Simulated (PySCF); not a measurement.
**C4H4BrN: NMR shielding calculation**

C4H4BrN, SMILES N#C[C@@H]1C[C@@H]1Br, computed with GIAO PBE0/pcSseg-1 NMR shielding, non-relativistic, gas phase (PySCF 2.14.0).

The geometry comes from this level: GFN2-xTB, MD frame at 6000 fs, 350 K. Figures and captions count atoms from 1; the log counts them from 0 in places.

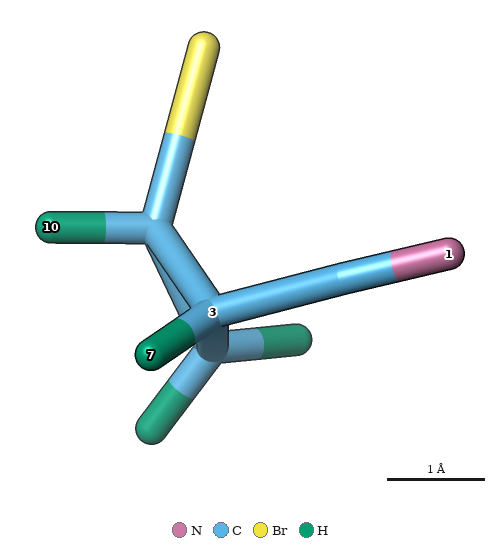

*The input geometry (stick view, seen at a tilt; atoms are numbered from 1 in the order of the input).*

Bond lengths as drawn: Br–C 1.96 Å, C–C 1.44 to 1.51 Å, C–H 1.03 to 1.09 Å and C–N 1.15 Å.

### Key numbers

```json
{"quantity": "outcome", "value": "converged"}
{"quantity": "total energy", "value": "−2782.823737 hartree"}
{"quantity": "HOMO", "value": "−8.26 eV"}
{"quantity": "LUMO", "value": "−0.94 eV"}
{"quantity": "dipole moment", "value": "4.68 D"}
{"quantity": "isotropic shielding, N", "value": "−36.7 ppm"}
{"quantity": "isotropic shielding, C", "value": "62.0 to 175.2 ppm"}
{"quantity": "isotropic shielding, Br", "value": "2137.5 ppm"}
{"quantity": "isotropic shielding, H", "value": "28.6 to 31.6 ppm"}
{"quantity": "hardware", "value": "1 CPU thread, shared host"}
{"quantity": "wall time", "value": "19 s"}
{"quantity": "peak memory", "value": "0.82 GiB"}
```

### Remarks

Spin–orbit coupling is left out, which matters for the heavy atoms.

### Input file
```
{"job": {"kind": "nmr", "xc": "PBE0", "basis": "pcSseg-1", "pop": false}, "charge": 0, "multiplicity": 1}
N     -2.849456     0.517223    -1.525622
C     -3.006669     1.483260    -2.130200
C     -3.324513     2.639573    -3.041803
C     -4.317157     2.340382    -4.140452
C     -2.930815     2.567028    -4.460961
Br    -1.562924     1.376624    -5.197420
H     -3.269783     3.559774    -2.578798
H     -5.053968     3.101875    -4.344530
H     -4.707049     1.347177    -4.367842
H     -2.643689     3.570283    -4.756476
```

The first line tells a small driver script what to run in PySCF; the rest is the geometry in Å.

Run as:
```bash
OMP_NUM_THREADS=1 python <driver script> task.json out
```

### The program's output
```
coarse grid: 43064 points
cycle   1  E = -2782.7665673439  dE = -2.759e-01  |g| = 7.998e-01  |ddm| = 3.103e+00
cycle   2  E = -2782.6051174087  dE =  1.614e-01  |g| = 1.021e+00  |ddm| = 1.156e+00
cycle   3  E = -2782.7786459876  dE = -1.735e-01  |g| = 4.655e-01  |ddm| = 1.023e+00
cycle   4  E = -2782.8233237685  dE = -4.468e-02  |g| = 5.572e-02  |ddm| = 2.903e-01
cycle   5  E = -2782.8236811951  dE = -3.574e-04  |g| = 1.604e-02  |ddm| = 5.555e-02
cycle   6  E = -2782.8237412204  dE = -6.003e-05  |g| = 3.840e-03  |ddm| = 1.771e-02
cycle   7  E = -2782.8237438671  dE = -2.647e-06  |g| = 9.836e-04  |ddm| = 3.504e-03
final grid: 90392 points
cycle   8  E = -2782.8237366465  dE =  3.363e-07  |g| = 1.657e-03  |ddm| = 2.985e-03
cycle   9  E = -2782.8237348450  dE =  1.801e-06  |g| = 3.305e-03  |ddm| = 4.076e-03
cycle  10  E = -2782.8237371786  dE = -2.334e-06  |g| = 5.184e-04  |ddm| = 2.593e-03
cycle  11  E = -2782.8237372290  dE = -5.040e-08  |g| = 5.575e-05  |ddm| = 3.854e-04
cycle  12  E = -2782.8237372297  dE = -6.926e-10  |g| = 9.131e-06  |ddm| = 5.450e-05
```

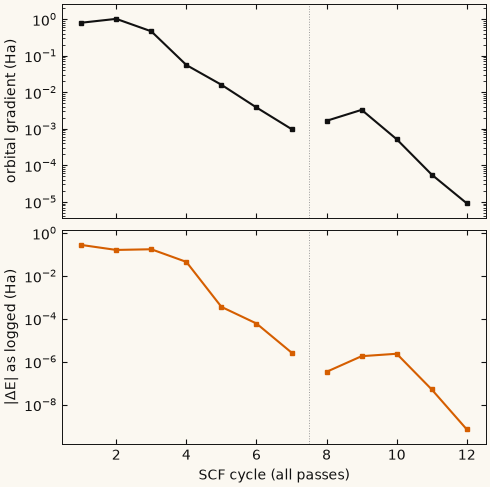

*Convergence of the self-consistent field: orbital gradient and size of the energy change against the SCF cycle. The dotted line marks the change from a coarse to the final integration grid.*

The first 7 cycles use a coarse grid, the final grid takes over at cycle 8, and the field converges after 12 cycles in all.

```
converged SCF energy = -2782.8237372297

GIAO shielding tensors (ppm)
atom      isotropic    diamagn.    paramagn.     s11        s22        s33       span
  0 N      -36.702     341.346    -378.048   -225.701   -202.832    318.427    544.128
  1 C       62.009     259.253    -197.244    -53.386    -48.988    288.401    341.787
  2 C      175.180     241.845     -66.664    134.885    164.678    225.978     91.092
  3 C      168.785     261.843     -93.057    138.064    168.474    199.817     61.753
  4 C      147.261     248.622    -101.361     98.327    142.169    201.287    102.960
  5 Br    2137.471    3124.301    -986.830   1596.291   1774.548   3041.575   1445.284
  6 H       31.607      32.295      -0.687     23.953     28.740     42.129     18.176
  7 H       30.324      26.367       3.956     24.746     25.513     40.712     15.966
  8 H       29.669      28.967       0.702     24.442     27.900     36.663     12.221
  9 H       28.608      28.600       0.009     19.489     27.900     38.436     18.946
```

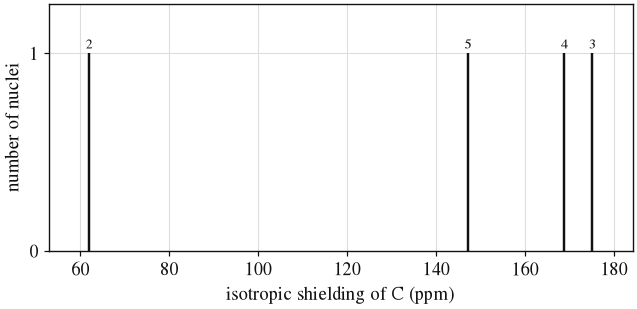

*Isotropic shieldings of the carbon nuclei in this fixed geometry, labelled by atom number; shielding grows to the right, so chemical shift grows to the left.*

The least shielded is C2 (62.0 ppm), the most shielded C3 (175.2 ppm).

Hardware: one thread of Arm Neoverse N1. The machine was shared with other jobs.
